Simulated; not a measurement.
**Single-point calculation of LaRu$_{2}$ (part 1 of 2)**

The run: single-point calculation of LaRu$_{2}$ (24 atoms in the cell). Method and program: DFT, LDA, plane waves, PAW, no spin polarisation.

The structure was built on a prototype by a generator; it need not be a known phase. Figures and captions count atoms from 1; the log counts them from 0 in places.

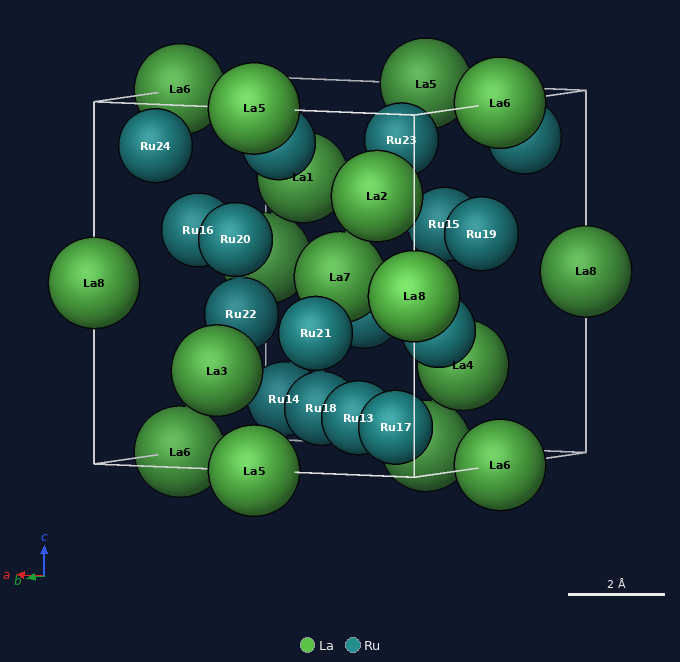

Figure 1. The input geometry (spheres-only view of the cell of the calculation, seen at an oblique angle; atoms are numbered from 1 in the order of the input). An atom can appear more than once, as a periodic image.

**Input**
```yaml
crystal:
  lattice:
    - [0.0, 7.5989853044, 0.0]
    - [7.5989853044, 0.0, 0.0]
    - [0.0, 0.0, -7.5989853044]
  atoms:
    - { symbol: La, position: [0.75, 0.25, 0.75] }
    - { symbol: La, position: [0.25, 0.75, 0.75] }
    - { symbol: La, position: [0.75, 0.75, 0.25] }
    - { symbol: La, position: [0.25, 0.25, 0.25] }
    - { symbol: La, position: [0.5, 0.0, 0.0] }
    - { symbol: La, position: [0.0, 0.5, 0.0] }
    - { symbol: La, position: [0.5, 0.5, 0.5] }
    - { symbol: La, position: [0.0, 0.0, 0.5] }
    - { symbol: Ru, position: [0.125, 0.625, 0.375] }
    - { symbol: Ru, position: [0.625, 0.125, 0.375] }
    - { symbol: Ru, position: [0.125, 0.125, 0.875] }
    - { symbol: Ru, position: [0.625, 0.625, 0.875] }
    - { symbol: Ru, position: [0.375, 0.625, 0.125] }
    - { symbol: Ru, position: [0.875, 0.125, 0.125] }
    - { symbol: Ru, position: [0.375, 0.125, 0.625] }
    - { symbol: Ru, position: [0.875, 0.625, 0.625] }
    - { symbol: Ru, position: [0.125, 0.875, 0.125] }
    - { symbol: Ru, position: [0.625, 0.375, 0.125] }
    - { symbol: Ru, position: [0.125, 0.375, 0.625] }
    - { symbol: Ru, position: [0.625, 0.875, 0.625] }
    - { symbol: Ru, position: [0.375, 0.875, 0.375] }
    - { symbol: Ru, position: [0.875, 0.375, 0.375] }
    - { symbol: Ru, position: [0.375, 0.375, 0.875] }
    - { symbol: Ru, position: [0.875, 0.875, 0.875] }
basis:
  ecutwfc: 420
  xc_grid: 2
kpoints:
  mp_grid: { grid: [3, 3, 3], shift: [0.5, 0.5, 0.5] }
hamiltonian:
  xc: lda
scf:
  occupations: { method: gaussian, width: 0.05 }
  algorithm: direct_min
output:
  forces: true
  eigenvalues: true
  stress: true
```

Command:
```bash
dft run input.yaml --threads 8 --pin off --max-ram 14336MiB --backend cpu --events-out ev --progress --plain --runs-dir out
```

**The program's output**
```
Engine: dft, aarch64-unknown-linux-gnu
Pseudopotentials: kind: paw
Pseudopotential: La, paw, valence charge 11, recommended cutoff 420 eV (normal), La.paw
Pseudopotential: Ru, paw, valence charge 16, recommended cutoff 420 eV (normal), Ru.paw
Functional definition: SPW92
  exchange = slater_x
  correlation = pw_c
Crystal: 24 atoms, lattice volume = 438.800 Å³
Basis set: ecut = 420 eV, 8601 PW (Γ), exchange–correlation on 108×108×108 points (8 copies of the dense FFT grid, shifted against one another)
Bands: 207, of which v1, the nominal top of the filled ones, is band 172 counted from 1 (171 counted from 0)
Symmetry: 192 space group operations
Space group: Fd-3m (ITA 227), of the structure as read, at distance tolerance 7.6e-5 Å
k-points: 4 of 27
Non-local potential: La, projectors of the file, l = 0: 3, l = 1: 2, l = 2: 2, l = 3: 3
Non-local potential: Ru, projectors of the file, l = 0: 3, l = 1: 2, l = 2: 2, l = 3: 1
PAW form: soft (Blöchl's): semilocal exchange-correlation on the pseudo side does not see the compensation charge
PAW frozen core: La, regenerated for the run's functional, and the local potential with it (the file was generated under x = pbe(κ = 0.804, μ = 0.2195149727645171), c = pbe(β = 0.06672455060314922))
PAW frozen core: Ru, regenerated for the run's functional, and the local potential with it (the file was generated under x = pbe(κ = 0.804, μ = 0.2195149727645171), c = pbe(β = 0.06672455060314922))
PAW one-centre angular grid: La, 590 points (default); XC on 64 Gauss nodes
PAW one-centre angular grid: Ru, 590 points (default); XC on 64 Gauss nodes
Initial density: superposition of atomic densities (neutral atoms: chi_scale 0, normalization atom), corrected by the library's trained network
Initial wavefunctions: pseudopotential atomic-orbital guess
Functional: x = slater, c = lda
SCF iter   1: F=—  HF=-140743.320116 eV  |F-HF|=—  |Δ(HF+E_count)|=         —  Δρ=6.47e-3  dr2=1.48e-1  ethr=1.77e-3  ⟨swp⟩=5.8  Hψ=3696  notcnv=0
preconditioner: auto → Kerker (q_TF=auto, 2.620 Å⁻¹)  [metal: Δε(μ)=0.045 eV  Ē_g=7.008 eV  σ=0.050 eV  W_gap=0.42  n_scr=146 (ndim 8)  ℏωp=25.1 eV  f_vac=0.000  D(μ)=54.87/eV (n_scr^D=798)]
SCF iter   2: F=—  HF=-140743.344414 eV  |F-HF|=—  |Δ(HF+E_count)|=   2.43e-2  Δρ=5.06e-3  dr2=2.21e-1  ethr=4.29e-5  ⟨swp⟩=7.5  Hψ=3040  notcnv=0
iter 3 solved again at ethr=2.33e-7 eV; its pass at ethr=4.29e-5 eV (dr2=8.02e-4 eV) is discarded
SCF iter   3: F=—  HF=-140743.306669 eV  |F-HF|=—  |Δ(HF+E_count)|=   3.77e-2  Δρ=4.81e-4  dr2=1.11e-3  ethr=2.33e-7  ⟨swp⟩=6.0  Hψ=4855  notcnv=0  defer=2
eigensolver tolerance schedule calibrated: the retry pair's looser diagonalisation under-reported the residual by θ = 0.28 (0.12/decade); ethr = c·dr2/N_el runs at the constant in force after the calibration composes with the one it found (an armed cap, an earlier calibration), c = 6.7e-2
SCF iter   4: F=—  HF=-140743.306269 eV  |F-HF|=—  |Δ(HF+E_count)|=   4.00e-4  Δρ=4.56e-5  dr2=1.05e-5  ethr=2.15e-7  ⟨swp⟩=3.0  Hψ=1650  notcnv=0
SCF iter   5: F=—  HF=-140743.306271 eV  |F-HF|=—  |Δ(HF+E_count)|=   2.02e-6  Δρ=1.07e-5  dr2=3.07e-7  ethr=2.04e-9  ⟨swp⟩=5.0  Hψ=2531  notcnv=0
SCF iter   6: F=—  HF=-140743.306271 eV  |F-HF|=—  |Δ(HF+E_count)|=   6.46e-8  Δρ=3.43e-6  dr2=6.28e-8  ethr=5.96e-11  ⟨swp⟩=5.0  Hψ=2327  notcnv=0
SCF iter   7: F=-140743.306271 eV  HF=-140743.306271 eV  |F-HF|=1.92e-9  |Δ(HF+E_count)|=   1.08e-8  Δρ=7.79e-7  dr2=2.26e-9  ethr=1.22e-11  ⟨swp⟩=3.2  Hψ=1710  notcnv=0
the search or the solves at the SCF's close seem to have found levels that the self-consistency loop had missed (the run counts 4). By its estimate they hold under 1e-12 electrons; where the run keeps them, the occupations were computed again with them
SCF 1 converged in 7 iterations: F = -140743.306271 eV  dr2 = 2.26e-9
  Residual-converged pass: ⟨swp⟩=3.0  Hψ=1852  notcnv=0  max |occ|·‖R‖ = 6.2e-6 eV (tolerance 6.7e-6 eV)  dr2=2.93e-9  dr2_onsite=1.67e-10  max |Δocc| = 3.7e-11
  greatest PAW one-centre occupation: 1.000 electrons in one spin orbital (limit 2), on the Ru atom at site 23 (counted from 0), in its partial waves of l = 0
SCF converged after 7 iterations
Stability not checked: this state was not tested for a lower state beside it, because a direct minimisation reached the state, and no test of it is asked (direct_minimisation; see scf.lower_state_search)
Free energy (F): -140743.306271 eV
Harris-Foulkes:  -140743.306271 eV  (|F-HF|=1.92e-9)
Internal energy: -140743.237255 eV  (E = F + TS)
E sigma→0 (E₀):  -140743.271763 eV
Entropy (-TS):   -0.069016 eV (-2.876 meV/atom)
Fermi energy:    18.435081 eV
--- Per-component energies (eV) ---
  E_band       = -1557.957242
  E_kinetic    = 9824.739648
  E_local      = -29358.619634  (includes V_loc(G=0)·N_el)
  E_nonlocal   = 6400.701252
  E_hartree    = 10375.354791
  E_xc         = -4151.156450
  E_vxc        = -5017.113146  (∫ρ·V_xc dr)
  E_paw        = -95430.945487  (= ΣΔE_a)
  E_vpaw       = -4158.364654  (= ΣTr[D̂ρ^β])
  E_aug_tail   = -0.003636  (compensation charges beyond the density's cutoff)
  E_ewald      = -38415.036428
  E_core_change = 11.728690  (= ΣΔE_core)
  E_smearing   = -0.069016  (= −TS)
  E_closure    = -0.000000  (closes the sum)
  Σ components = -140743.306271   (vs F -140743.306271, Δ=0.00e0)
--- Forces (eV/Å), atoms counted from 1 ---
  atom   1  La     0.00000000     0.00000000    -0.00000000
  atom   2  La     0.00000000    -0.00000000    -0.00000000
  atom   3  La     0.00000000     0.00000000    -0.00000000
  atom   4  La    -0.00000000     0.00000000    -0.00000000
  atom   5  La     0.00000000     0.00000000    -0.00000000
  atom   6  La    -0.00000000     0.00000000     0.00000000
  atom   7  La    -0.00000000     0.00000000    -0.00000000
  atom   8  La    -0.00000000    -0.00000000     0.00000000
  atom   9  Ru    -0.00000000     0.00000000    -0.00000000
  atom  10  Ru    -0.00000000     0.00000000     0.00000000
  atom  11  Ru    -0.00000000    -0.00000000    -0.00000000
  atom  12  Ru    -0.00000000    -0.00000000     0.00000000
  atom  13  Ru    -0.00000000    -0.00000000     0.00000000
  atom  14  Ru    -0.00000000     0.00000000    -0.00000000
  atom  15  Ru     0.00000000    -0.00000000     0.00000000
  atom  16  Ru    -0.00000000     0.00000000    -0.00000000
  atom  17  Ru     0.00000000     0.00000000    -0.00000000
  atom  18  Ru    -0.00000000     0.00000000    -0.00000000
  atom  19  Ru     0.00000000     0.00000000    -0.00000000
  atom  20  Ru     0.00000000     0.00000000    -0.00000000
  atom  21  Ru    -0.00000000     0.00000000     0.00000000
  atom  22  Ru     0.00000000    -0.00000000     0.00000000
  atom  23  Ru     0.00000000     0.00000000     0.00000000
  atom  24  Ru     0.00000000     0.00000000     0.00000000
  max |Σ_I F_I| component: 3.90e-18 eV/Å
--- Stress (GPa, compression-positive) ---
       -3.553773      -0.000000       0.000000
        0.000000      -3.553773      -0.000000
       -0.000000       0.000000      -3.553773
  P = ⅓ Tr σ = -3.5538 GPa (-35.538 kbar)
--- Band table (eV) ---
  k-point 0: bands = ["-53.5890", "-53.5505", "-53.5505", "-53.5505", "-53.5208", "-53.5208", "-53.5208", "-53.4818", "-53.4760", "-53.4760", "-53.4760", "-53.4759", "-53.4759", "-53.4759", "-53.4759", "-53.4759", "-24.2797", "-24.0508", "-24.0508", "-24.0508", "-23.8972", "-23.8972", "-23.8972", "-23.7991", "-23.7890", "-23.7890", "-23.6602", "-23.6602", "-23.6602", "-23.6566", "-23.6566", "-23.6566", "-23.6102", "-23.6102", "-23.5802", "-23.5802", "-23.5802", "-23.5550", "-23.5550", "-23.5550",
      "-23.5164", "-23.5164", "-23.5164", "-23.4885", "-23.4885", "-23.4885", "-23.4545", "-23.4545", "-23.4545", "-23.4050", "-23.4050", "-23.4050", "-23.3786", "-23.3486", "-23.3486", "-23.3486", "-23.3472", "-23.3472", "-23.3215", "-23.3215", "-23.3191", "-23.3191", "-23.3191", "-23.3105", "-13.2528", "-13.0706", "-13.0706", "-13.0706", "-12.9375", "-12.9375", "-12.9375", "-12.7559", "2.2232", "2.2232", "2.2232", "2.2891", "2.2891", "2.2891", "2.4438", "2.4438",
      "2.4838", "2.8680", "2.8680", "2.8680", "3.1470", "3.1470", "3.1470", "3.5205", "3.5906", "3.5906", "3.7986", "3.7986", "3.7986", "3.8464", "3.8464", "3.8464", "12.6022", "14.0400", "14.0400", "14.0400", "14.2263", "14.2390", "14.2390", "14.4088", "14.4088", "14.4088", "14.5121", "15.0960", "15.0960", "15.0960", "15.3359", "15.3359", "15.3359", "15.3934", "15.3934", "15.4377", "15.4377", "15.4377", "15.4869", "15.4869",
      "15.4869", "15.9682", "15.9682", "15.9682", "15.9798", "15.9798", "15.9798", "16.0459", "16.0884", "16.0884", "16.0884", "16.1131", "16.1131", "16.3959", "16.3959", "16.3959", "16.4398", "16.4398", "16.4398", "16.5360", "16.5360", "16.5360", "16.6681", "16.6681", "16.6681", "16.9036", "16.9036", "16.9036", "16.9759", "16.9759", "16.9759", "17.4088", "17.4088", "17.4088", "17.7299", "17.7299", "17.9301", "17.9661", "17.9661", "17.9661",
      "18.1396", "18.1396", "18.1396", "18.1677", "18.1677", "18.2487", "18.2487", "18.2487", "18.3956", "18.4381", "18.4381", "18.4381", "18.4478", "18.4478", "18.7061", "18.7061", "18.7061", "18.8467", "18.8467", "19.1438", "19.1438", "19.1438", "19.3754", "19.6851", "19.6851", "19.8318", "19.9547", "19.9547", "19.9547", "20.5672", "20.5672", "20.5672", "20.8202", "20.8202", "20.8202", "20.9570", "20.9570", "20.9570", "20.9689", "20.9713",
      "20.9713", "21.2523", "21.2523", "21.2523", "21.3361", "21.3369", "21.3369"]
```

The run behind this (24 atoms in its input) took 33 s of wall time on 8 threads of Arm Neoverse V2, with a peak memory of 2.5 GiB. The host was shared with other jobs. The program was a development build.
